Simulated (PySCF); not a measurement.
**One shape, several levels: doublet [C2H4O2]−**

We compute a comparison of 5 runs (U-revPBE/def2-SVPD, UBLYP/def2-SVPD, UPBE/def2-SVPD, USVWN5/def2-SVPD, UTPSS/def2-SVPD) of doublet [C2H4O2]−. The job is set up through a Python script.

The calculation is run with PySCF 2.14.0.

3 further runs of the same task are left out: 3 set aside as unsound or not needed. Runs told in other sessions of the task aren't counted.

### 1 The structure to begin with

[C2H4O2]− has 8 atoms, charge -1, and is taken as a doublet. As SMILES of the parent species, `O=CCO`. Geometry: relaxed at PBE0-D4/def2-TZVP. That shape belongs to the parent species and isn't relaxed for this state.

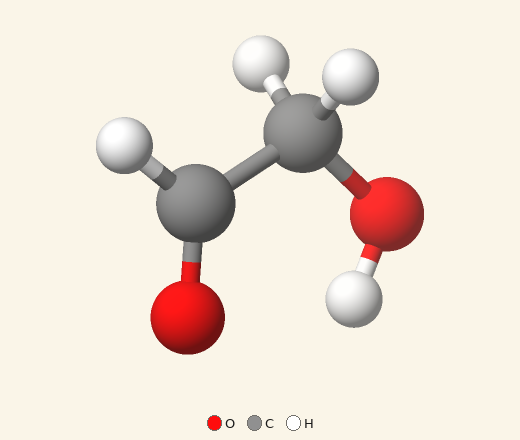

The structure, seen from a chosen angle (oxygen red, carbon grey, hydrogen white).

### 2 The energy at U-revPBE/def2-SVPD (run 1)

The input, job.py:

```python
from pyscf import gto, dft

mol = gto.M(
    atom='''
O   -0.677400  -0.184900  -1.577900
C    0.186000   0.292000  -0.889600
C    0.244700   0.041200   0.584700
O   -0.787900  -0.777200   1.017500
H    0.977600   0.938900  -1.315800
H    1.230800  -0.397100   0.808100
H    0.225200   1.020400   1.089600
H   -1.306900  -0.990500   0.227600
''',
    basis='def2-svpd',
    spin=1,
    max_memory=1860,
    charge=-1,
    verbose=4,
)

mf = dft.UKS(mol, xc='revpbe')
mf.conv_tol = 1e-10
mf.grids.level = 5
mf.kernel()
if not mf.converged:
    mf = mf.newton().run(mf.mo_coeff, mf.mo_occ)

energy = mf.e_tot
print('E = %.10f Eh' % energy)
```

Run with:

```sh
$ OMP_NUM_THREADS=1 python job.py
```

Standard output:

```text
PySCF version 2.14.0

[... 152 lines left out ...]
converged SCF energy = -228.785794357031  <S^2> = 0.75267801  2S+1 = 2.0026762
E = -228.7857943570 Eh
```

Run time: 87 s. Hardware: 1 thread of Arm Neoverse V1, shared host; peak memory 0.65 GiB.

### 3 A single-point energy at UBLYP/def2-SVPD (run 2)

The input, input.py:

```python
from pyscf import gto, dft

mol = gto.M(
    atom='''
O     -1.280100    -0.349410    -2.981799
C      0.351489     0.551800    -1.681100
C      0.462416     0.077857     1.104923
O     -1.488915    -1.468695     1.922796
H      1.847396     1.774264    -2.486502
H      2.325875    -0.750410     1.527088
H      0.425566     1.928277     2.059046
H     -2.469683    -1.871774     0.430102
''',
    charge=-1,
    spin=1,
    basis='def2-svpd',
    max_memory=1860,
    unit='bohr',
    verbose=3,
)

mf = dft.UKS(mol)
mf.xc = 'blyp'
mf.grids.level = 5
mf.conv_tol = 1e-10
mf.kernel()
if not mf.converged:
    mf = mf.newton().run(mf.mo_coeff, mf.mo_occ)

e_final = mf.e_tot
print(f'total energy: {e_final:.8f} hartree')
```

Run with:

```sh
$ OMP_NUM_THREADS=1 python input.py
```

Standard output:

```text
WARN: HOMO -0.118373229245785 >= LUMO -0.118373229245786

WARN: HOMO 0.215499375749843 >= LUMO 0.216016562913357

converged SCF energy = -228.791355590458  <S^2> = 0.75228173  2S+1 = 2.0022804
total energy: -228.79135559 hartree
```

Wall time 86 s (1 thread of Arm Neoverse V1, shared host); peak memory 0.66 GiB.

Runs 3 to 4 aren't shown in full; the table further down has their settings and results.

### 4 The energy at UTPSS/def2-SVPD (run 5)

The input, geometry.xyz:

```xyz
8

O     -0.677400    -0.184900    -1.577900
C      0.186000     0.292000    -0.889600
C      0.244700     0.041200     0.584700
O     -0.787900    -0.777200     1.017500
H      0.977600     0.938900    -1.315800
H      1.230800    -0.397100     0.808100
H      0.225200     1.020400     1.089600
H     -1.306900    -0.990500     0.227600
```

The input, calc.py:

```python
from pyscf import gto, dft

mol = gto.M(
    atom='geometry.xyz',
    charge=-1,
    basis='def2-svpd',
    spin=1,
    verbose=3,
    max_memory=1860,
)

ks = dft.UKS(mol, xc='tpss')
ks.grids.level = 5
ks.conv_tol = 1e-10
ks.kernel()
if not ks.converged:
    ks = ks.newton().run(ks.mo_coeff, ks.mo_occ)

e_final = ks.e_tot
print('E = %.10f Eh' % e_final)
```

Run with:

```sh
$ OMP_NUM_THREADS=1 python calc.py
```

Standard output:

```text
converged SCF energy = -228.880402895452  <S^2> = 0.75379288  2S+1 = 2.0037893
E = -228.8804028955 Eh
```

Run time: 3 min. Hardware: 1 thread of Arm Neoverse V1, shared host; peak memory 0.71 GiB.

### 5 All runs side by side

| run | level | energy (Eh) | HOMO energy (eV) | LUMO energy (eV) | ⟨S²⟩ | wall time |
| --- | --- | --- | --- | --- | --- | --- |
| 1 | U-revPBE/def2-SVPD | -228.785794 | 4.29 | 4.43 | 0.753 | 87 s |
| 2 | UBLYP/def2-SVPD | -228.791356 | 4.23 | 4.36 | 0.752 | 86 s |
| 3 | UPBE/def2-SVPD | -228.597062 | 4.23 | 4.37 | 0.752 | 81 s |
| 4 | USVWN5/def2-SVPD | -227.067917 | 4.13 | 4.27 | 0.751 | 57 s |
| 5 | UTPSS/def2-SVPD | -228.880403 | 4.50 | 4.69 | 0.754 | 3 min |

### 6 Outcome

```
                                 quantity          value
                      run 5: total energy  -228.88040 Eh
run 5: HOMO energy (highest over α and β)        4.50 eV
 run 5: LUMO energy (lowest over α and β)        4.69 eV
                              run 5: ⟨S²⟩          0.754
```

Totals of different functionals can't be ranked against each other. In all runs the HOMO lies above zero, from self-interaction, a short basis or an electron that isn't bound. All runs together took 8.2 min, the longest 3 min.
